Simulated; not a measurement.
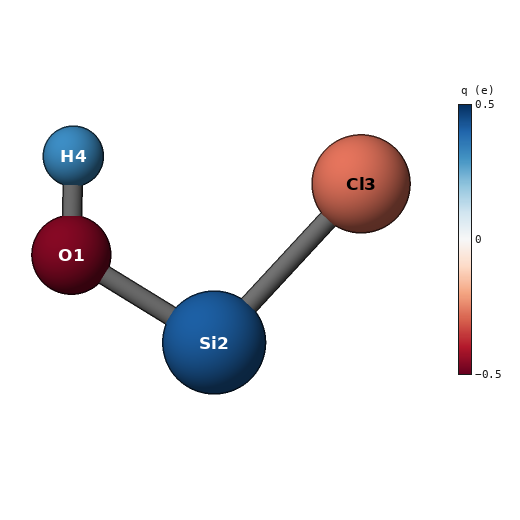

Atoms are coloured by their Mulliken charges. The computed structure is the end point of a PBE0-D4/def2-TZVP optimisation. No frequency run is at hand to confirm it as a minimum. Properties computed with RKS PBE0-D4/def2-TZVP.

Give the Mulliken charges atom by atom.

| atom | value (e) |
| --- | --- |
| O1 | −0.46 |
| Si2 | 0.42 |
| Cl3 | −0.28 |
| H4 | 0.32 |

Mulliken values depend strongly on the basis set and can even reverse the polarity of a bond.

Cost: the run behind this (4 atoms in its input) took 14 s on 2 threads (processor not recorded). The program was a development build.
